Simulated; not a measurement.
# NiS2 monolayer (2H): from the cell to its phonons, part 2 of 2

Task: relax NiS2 monolayer (2H), then find its harmonic phonons.

DFT PBE, scalar-relativistic, plane waves, PAW.

So far. Step 4 (Tight relaxation): The largest force component left is 0.018 meV/Å, within the tolerances set. Step 5 (Modes at Γ): Before it was imposed, the acoustic sum rule was missed by 4.6e-5 eV/Å². Small misses are needed for a sound result but don't prove that mesh and cutoff are converged. The lowest optical mode is real, 116 cm⁻¹.

## (6) Response at finite wavevector

Stability and thermal properties need the whole zone. Linear response on a 6×6×1 q mesh gives force constants as far as a supercell of that size would.

File input.yaml:

```yaml
crystal:
  lattice:
    - [3.5342272788, 0.0, 0.0]
    - [-1.7671136394, 3.0607306062, 0.0]
    - [0.0, 0.0, 30.0]
  atoms:
    - { symbol: Ni, position: [0.3333333333, 0.6666666667, 0.3333333333] }
    - { symbol: S, position: [0.6666666667, 0.3333333333, 0.3687095023] }
    - { symbol: S, position: [0.6666666667, 0.3333333333, 0.2979571644] }
  periodic: [true, true, false]
kpoints:
  mp_grid: { grid: [18, 18, 1] }
hamiltonian:
  xc: pbe
scf:
  occupations: { method: methfessel_paxton, width: 0.2 }
output:
  eigenvalues: true
phonons:
  method: dfpt
  qmesh: [6, 6, 1]
  temperatures: { t_max: 1000, t_step: 50 }
  qpath:
    path:
      - [0.0, 0.0, 0.0]
      - [0.5, 0.0, 0.0]
      - [0.33333333, 0.33333333, 0.0]
      - [0.0, 0.0, 0.0]
    npoints: 10
```

Run with:

```
$ dft run input.yaml --threads 4 --pin off --max-ram 14336MiB --backend cpu --events-out ev --progress --plain --runs-dir out
```

Numbers of over 12 decimals in the logs are rounded to 6 here.

Log:

```text
[...]
Crystal: 3 atoms, lattice volume = 324.520 Å³
Basis set: ecut = 420 eV, 6299 PW (Γ), exchange–correlation on 48×48×432 points (8 copies of the dense FFT grid, shifted against one another)
Bands: 19, of which v1, the nominal top of the filled ones, is band 15 counted from 1 (14 counted from 0)
Symmetry: 12 space group operations
k-points: 37 of 324 (time reversal used)
[...]
SCF iter   1: F=—  HF=-7644.055129 eV  |F-HF|=—  |Δ(HF+E_count)|=         —  Δρ=1.13e-2  dr2=3.85e-1  ethr=1.77e-3  ⟨swp⟩=10.7  Hψ=5304  notcnv=0
[...]
SCF iter  12: F=-7644.021422 eV  HF=-7644.021422 eV  |F-HF|=7.00e-11  |Δ(HF+E_count)|=  1.27e-11  S|Δr|=    0.00e0  Δρ=9.56e-9  dr2=2.23e-13  ethr=1.00e-12  ⟨swp⟩=12.3  Hψ=5127  notcnv=0
SCF 1 converged in 12 iterations: F = -7644.021422 eV  dr2 = 2.23e-13
[...]
phonons: the bands overlap, so this run is a metal and interpolates without the dipole-dipole term. If the crystal is really an insulator or semiconductor, its LO-TO splitting is missing
NSCF: frozen V_eff on 37 k-points
WARN: eigensolver did not converge (k=0): 1 band(s) unlocked after 2 eigensolves, warm-restarted (20 sweeps on the last) at ethr=1.55e-12 eV (storage-precision floor; scheduled 1.00e-12 eV) (lowest unlocked band 18, counted from 0; max residual 2.54e-5 eV among the unlocked bands, 2.54e-5 eV over every band; other slots of this pass that fall short are told together in one closing line; warning suppressed until the next SCF loop or pass starts)
WARN: eigensolver did not converge in 10 slots of this pass, the one above among them; of largest residual over every band (k=30): 1 band(s) unlocked (lowest unlocked band 18, counted from 0; max residual 3.27e-4 eV among the unlocked bands, 3.27e-4 eV over every band); of lowest unlocked band (k=0): band 18
[...]
DFPT response loops at q = (0, 0, 0) (fractional): preconditioner auto → none (partly filled bands, converged f_vac=0.807); β = 0.50; Broyden in place of MSR1
[...]
SCF converged after 12 iterations
[...]
Free energy (F): -7644.021422 eV
[...]
Internal energy: -7644.030800 eV  (E = F + TS)
E sigma→0 (E₀):  -7644.023766 eV
Entropy (-TS):   0.009379 eV (3.126 meV/atom)
Fermi energy:    -3.742285 eV
[...]
--- Band table (eV; the first three rows and the last of 37) ---
  k-point 0: bands = [... 11 lower, -5.5400, -3.7664, -3.7664, -3.6286, -3.6286, -3.5642, -1.6819, -0.3774]
  k-point 1: bands = [... 11 lower, -5.5573, -3.9154, -3.8299, -3.7826, -3.6100, -3.4815, -1.4689, -0.3331]
  k-point 2: bands = [... 11 lower, -5.6120, -4.2355, -4.0875, -4.0032, -3.5587, -3.3480, -0.9855, -0.2017]
  k-point 36: bands = [... 11 lower, -6.2733, -6.2502, -6.0293, -5.1011, -3.7285, -1.7431, 1.5855, 2.1061]
--- Phonons (Γ-DFPT): 4 representative perturbations + reference (Σ response iterations 21) ---
  ASR residual: 4.201e-5 → 0.000e0 eV/Å²; symmetrization residual: 7.519e-6 eV/Å²
  ASR residual per site (eV/Å²): 4.20e-5 2.91e-5 2.91e-5
  Γ frequencies (cm⁻¹): 0.00 0.00 0.00 115.53 159.34 159.34 165.81 165.81 433.87
--- Phonons (arbitrary-q DFPT): 7 irreducible q on the 6×6×1 mesh ---
  q = [0.0000, 0.0000, 0.0000] (star 1, of the zone-centre solve; hermiticity 1.31e-6, symmetrization 2.33e-12): 0.00 0.00 0.00 115.53 159.34 159.34 165.81 165.81 433.87
  q = [0.0000, 0.1667, 0.0000] (star 6, 6 solved perturbations on 171 of 324 k-point pairs; hermiticity 1.24e-6, symmetrization 1.57e-8): 23.06 49.81 83.95 133.27 158.66 196.18 201.39 224.71 433.30
[...]
q = [0.1667, 0.1667, 0.0000] (star 6, 4 solved perturbations in 990 linear systems a pass and spin channel, the states on 324 of 324 k-point pairs; hermiticity 6.21e-7, symmetrization 3.98e-10): 57.25 84.77 97.05 150.82 171.88 207.22 233.57 253.32 424.55
[...]
sum rule: each row above includes the acoustic sum rule's correction from the zone centre's row sums; it moved no ω² by more than (0.50 cm⁻¹)²
  mesh force constants: q→R imaginary residual 1.56e-18; ASR residual 4.201e-5 → 0.000e0 eV/Å²; symmetrization residual 8.882e-15 eV/Å²
  interpolated dispersion: 31 rows × 9 modes
  density of states and harmonic sums: on the 24×24×1 q-mesh, interpolated from the force constants of a 6×6×1 supercell (no non-analytic term)
  largest difference from the sums on the solved wave vectors: F 2.81e-2 eV, S 3.48e-5 and C_V 6.73e-6 eV/K
  zero-point energy: 0.104745 eV/cell   skipped modes (ω ≤ 0): 3   left out of the sums: 5.79e-4 of the cell's modes: C_V's classical limit lies that fraction below 3 k_B per atom; for a crystal, a wire or a layer, F and S can be off by more, and a phonons.interpolated_qmesh denser along its periods is the remedy for the sampling
```

The job ended after 18 min (4 threads of Arm Neoverse V2, shared host; peak memory 4.2 GiB; 72 min of CPU time).

This step gave:

| Quantity | Value |
| --- | --- |
| sum-rule residual before enforcement | 4.20e-5 eV/Å² |
| lowest frequency on the path | 0 cm⁻¹ |
| highest frequency on the path or at a solved wavevector | 434.1 cm⁻¹ |
| mean frequency | 187.8 cm⁻¹ |
| lowest mode on the q mesh (acoustic modes at Γ apart) | 23.06 cm⁻¹ |
| zero-point energy per atom | 34.91 meV |
| heat capacity at 300 K | 22.95 J/(mol atoms K) |
| vibrational entropy at 300 K | 32.98 J/(mol atoms K) |
| edges of the widest gap between branches, on path and mesh | 269.6, 405.6 cm⁻¹ |

Frequencies (cm⁻¹) solved at each irreducible wavevector; negative means imaginary. Frequencies by wavevector, by row:

```
q in reciprocal lattice units  star  mode 1  mode 2  mode 3  mode 4  mode 5  mode 6  mode 7  mode 8  mode 9
                        0 0 0     1       0       0       0   115.5   159.3   159.3   165.8   165.8   433.9
                   0 0.1667 0     6    23.1    49.8      84   133.3   158.7   196.2   201.4   224.7   433.3
                   0 0.3333 0     6    74.2    74.5   114.9   159.4   176.6   210.7   230.7   267.4   428.6
                     0 -0.5 0     3    75.6   110.1   120.3   163.5   165.3     228   238.9   268.5   426.2
              0.1667 0.1667 0     6    57.2    84.8      97   150.8   171.9   207.2   233.6   253.3   424.6
              0.1667 0.3333 0    12      83   100.6   107.3   162.2   171.5   219.5   235.3   268.6   416.9
              0.3333 0.3333 0     2    66.3   112.4   117.8   154.4     185   207.4   230.6   266.4   405.6
```

Interpolated from a 6×6×1 q mesh. The phonon branches at the labelled points (cm⁻¹):

```
point  branch 1  branch 2  branch 3  branch 4  branch 5  branch 6  branch 7  branch 8  branch 9
    Γ         0         0         0       116       159       159       166       166       434
    M        76       110       120       164       165       228       239       268       426
    K        66       112       118       154       185       207       231       266       406
    Γ         0         0         0       116       159       159       166       166       434
```

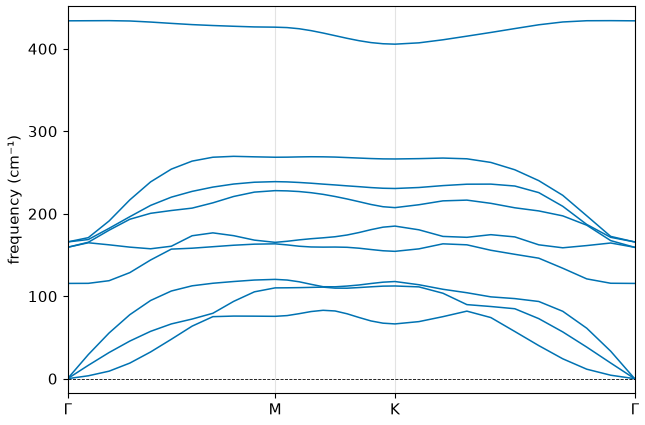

Phonon branches along the path.

The phonon density of states has structure finer than the step of the table below, so its rows give means over 25 cm⁻¹, whole bins alone (the curve runs from 2.5 to 438 cm⁻¹). Peaks (cm⁻¹: height): 82.5: 0.0702, 107.5: 0.0780, 162.5: 0.100, 172.5: 0.0970, 232.5: 0.0725, 267.5: 0.115, 427.5: 0.0577.

Tetrahedra on a 24×24×1 mesh, mean over bins of 5 cm-1. Interpolated from a 6×6×1 q mesh. Phonon density of states against wavenumber; means over each step:

```
wavenumber (cm⁻¹)  phonon density of states (1/cm⁻¹/cell)
               25                                 0.00722
               50                                  0.0119
               75                                  0.0438
              100                                  0.0428
              125                                  0.0168
              150                                  0.0346
              175                                  0.0459
              200                                  0.0222
              225                                  0.0518
              250                                  0.0156
              275                                  0.0249
              300                                       0
              325                                       0
              350                                       0
              375                                       0
              400                                 0.00453
              425                                  0.0355
```

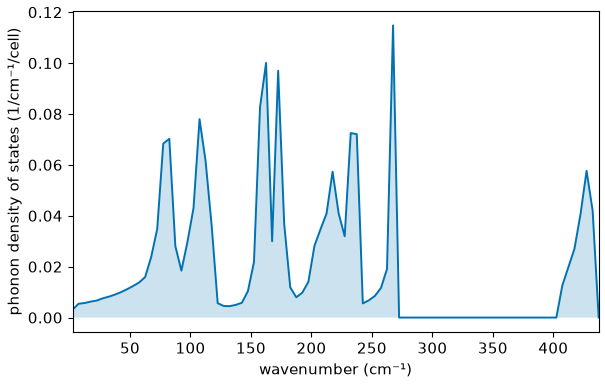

Phonon density of states against wavenumber.

The partial phonon density of states has structure finer than the step of the table below, so its rows give means over 25 cm⁻¹, whole bins alone (the curve runs from -10 to 457 cm⁻¹). Peaks (cm⁻¹: height): Ni 81.1: 0.0452, 110.5: 0.0505, 172.2: 0.0196, 233.9: 0.0186, 266.2: 0.0103; S 81.1: 0.0200, 110.5: 0.0203, 160.4: 0.0850, 216.2: 0.0427, 233.9: 0.0565, 269.1: 0.0555, 427.8: 0.0459.

Phonopy on the run's constants, 19x19x1 mesh, Gaussian sigma 3.3 cm-1. Interpolated from a 6×6×1 q mesh. Partial phonon density of states against wavenumber; means over each step; values in 1/cm⁻¹/cell:

```
wavenumber (cm⁻¹)       Ni        S
               25  0.00340  0.00394
               50  0.00623  0.00581
               75   0.0288   0.0139
              100   0.0298   0.0131
              125   0.0121  0.00550
              150  0.00424   0.0303
              175   0.0111   0.0348
              200  0.00335   0.0196
              225  0.00981   0.0410
              250  0.00368   0.0135
              275  0.00361   0.0200
              300        0        0
              325        0        0
              350        0        0
              375        0        0
              400   4.0e-4  0.00442
              425  0.00250   0.0317
```

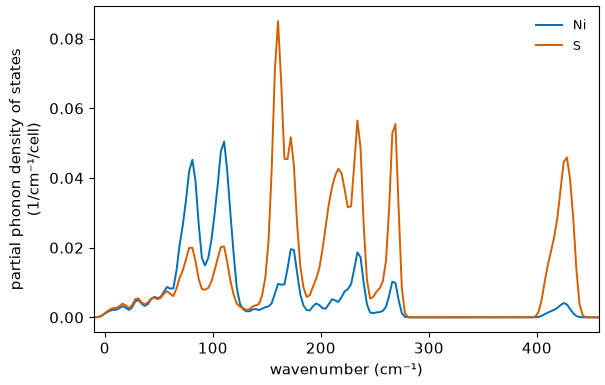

Partial phonon density of states, plotted against wavenumber.

Harmonic thermodynamic functions per atom, from the density of states. Interpolated from a 6×6×1 q mesh. Thermodynamic functions, by row:

```
T (K)  F_vib (meV/atom)  S (J/mol-atom/K)  C_V (J/mol-atom/K)
    0             34.91                 0                   0
  100             30.17             11.47               14.72
  200             11.38             24.04               20.97
  300            -18.41             32.98               22.95
  400            -56.23             39.71               23.76
  500            -100.3             45.06               24.16
  600            -149.3             49.49               24.39
  700            -202.6             53.26               24.53
  800            -259.6             56.54               24.62
  900            -319.7             59.45               24.69
 1000            -382.7             62.05               24.73
```

Symmetry leaves 7 wavevectors to solve. The lowest mode among them, the acoustic zeros apart, lies at q = (0, 0.167, 0) and is real, 23.1 cm⁻¹.

## (7) Another isotope, element Ni, natural mass 58.6934 amu

An isotope changes the mass and not the force constants, so no new electronic calculation is needed; the shifts show which modes move this element.

The same force constants with the mass of Ni changed from 58.693 to 63.928 u (phonopy, no LO-TO term). Both lists are sorted by frequency; levels can cross, so a row need not hold one and the same mode. Modes under 3 cm⁻¹ are left out. Isotope shifts, by row:

```
         q  rank  natural mass (cm⁻¹)  changed mass (cm⁻¹)
     0 0 0     4                115.5                  113
     0 0 0     5                159.3                155.9
     0 0 0     6                159.3                155.9
     0 0 0     7                165.8                165.8
     0 0 0     8                165.8                165.8
     0 0 0     9                433.9                433.9
0 0.1667 0     1                23.06                22.62
0 0.1667 0     2                49.81                48.63
0 0.1667 0     3                83.95                81.44
0 0.1667 0     4                133.3                130.8
0 0.1667 0     5                158.7                158.7
0 0.1667 0     6                196.2                195.2
0 0.1667 0     7                201.4                197.6
0 0.1667 0     8                224.7                222.2
0 0.1667 0     9                433.3                432.8
0 0.3333 0     1                74.17                72.43
0 0.3333 0     2                74.49                72.56
0 0.3333 0     3                114.9                110.8
0 0.3333 0     4                159.4                159.4
0 0.3333 0     5                176.6                173.4
0 0.3333 0     6                210.7                210.6
0 0.3333 0     7                230.7                226.9
0 0.3333 0     8                267.4                266.6
0 0.3333 0     9                428.6                427.1
  0 -0.5 0     1                75.59                73.65
  0 -0.5 0     2                110.1                106.6
  0 -0.5 0     3                120.3                  116
  0 -0.5 0     4                163.5                163.5
  0 -0.5 0     5                165.3                164.3
  0 -0.5 0     6                  228                  227
  0 -0.5 0     7                238.9                234.9
  0 -0.5 0     8                268.5                268.2
  0 -0.5 0     9                426.2                424.3
```

A mode of this element alone would shift by -4.18 %. The highest zone-centre frequency without the field goes from 433.9 to 433.9 cm⁻¹ (+0.0 %). The product of the frequency ratios over all optical modes at Γ is 0.936; the product rule, (m/m′)^(3k/2) (M′/M)^(3/2) with k = 1 such atoms and M the mass of the cell, gives 0.937.

## (8) Isotope substitution, element S, natural mass 32.06 amu

The same for S, from 32.06 to 33.97 u.

The same force constants with the mass of S changed from 32.060 to 33.968 u (phonopy, no LO-TO term). Both lists are sorted by frequency; levels can cross, so a row need not hold one and the same mode. Modes under 3 cm⁻¹ are left out. Isotope shifts, by row:

```
         q  rank  natural mass (cm⁻¹)  changed mass (cm⁻¹)
     0 0 0     4                115.5                  114
     0 0 0     5                159.3                157.2
     0 0 0     6                159.3                157.2
     0 0 0     7                165.8                161.1
     0 0 0     8                165.8                161.1
     0 0 0     9                433.9                421.5
0 0.1667 0     1                23.06                22.68
0 0.1667 0     2                49.81                49.15
0 0.1667 0     3                83.95                 83.2
0 0.1667 0     4                133.3                131.2
0 0.1667 0     5                158.7                154.1
0 0.1667 0     6                196.2                191.3
0 0.1667 0     7                201.4                198.3
0 0.1667 0     8                224.7                220.1
0 0.1667 0     9                433.3                421.3
0 0.3333 0     1                74.17                73.18
0 0.3333 0     2                74.49                73.61
0 0.3333 0     3                114.9                114.3
0 0.3333 0     4                159.4                154.9
0 0.3333 0     5                176.6                173.9
0 0.3333 0     6                210.7                204.8
0 0.3333 0     7                230.7                226.8
0 0.3333 0     8                267.4                260.2
0 0.3333 0     9                428.6                417.4
  0 -0.5 0     1                75.59                74.69
  0 -0.5 0     2                110.1                109.2
  0 -0.5 0     3                120.3                119.9
  0 -0.5 0     4                163.5                158.8
  0 -0.5 0     5                165.3                161.3
  0 -0.5 0     6                  228                222.2
  0 -0.5 0     7                238.9                234.9
  0 -0.5 0     8                268.5                  261
  0 -0.5 0     9                426.2                415.4
```

A mode of this element alone would shift by -2.85 %. The highest zone-centre frequency without the field goes from 433.9 to 421.5 cm⁻¹ (-2.8 %). The product of the frequency ratios over all optical modes at Γ is 0.880; the product rule, (m/m′)^(3k/2) (M′/M)^(3/2) with k = 2 such atoms and M the mass of the cell, gives 0.880.

## (9) Summary of results

| Property | Result |
| --- | --- |
| space group after relaxation (within 0.01 Å) | P-6m2 |
| area per atom | 3.61 Å² |
| electronic character | no gap on this mesh |
| highest optical mode at the zone centre (no LO-TO term) | 434 cm⁻¹ |
| lowest optical zone-centre mode | 116 cm⁻¹ |
| lowest mode on the q mesh (acoustic modes at Γ apart) | 23.1 cm⁻¹ |
| highest frequency on the path or at a solved wavevector | 434 cm⁻¹ |
| zero-point energy per atom | 34.9 meV |
| heat capacity at 300 K | 22.9 J/(mol atoms K) |
| vibrational entropy at 300 K | 33.0 J/(mol atoms K) |
| imaginary modes on the 6×6×1 q mesh | none |

In words: The structure is a minimum as far as tested: no mode is imaginary at the 7 irreducible wavevectors of the 6×6×1 mesh, and the softest away from the acoustic zeros lies at 23 cm⁻¹. The optical modes at Γ span 116 to 434 cm⁻¹. The highest mode in this list at Γ, 433.9 cm⁻¹, is mostly motion of S (100 % of the kinetic energy). On the path and the mesh, the widest gap between branches runs from 270 to 406 cm⁻¹. With no gap, or one that is small against the smearing, the frequencies hang on the k mesh and the smearing, most of all near Kohn anomalies. The phonon runs are without spin polarisation, although Ni often carries a moment. In a sheet or slab the interpolated bending branch near Γ is rough, since the rotational sum rule isn't imposed. A phonon run warned that its eigensolver left some bands unconverged in a pass. The starting cell was built on a prototype and not taken from a measurement. These are harmonic frequencies at zero temperature: anharmonic shifts, linewidths and thermal expansion are left out.

[Logs are printed without paths, hosts, clocks, repeated set-up lines and the standing remarks that a program may print on its own settings, such as how far it seeks lower states.]

[Hosts, paths, dates, database ids (printed as entryN), source tags and the programs' standing remarks are cut or masked in the printed files.]
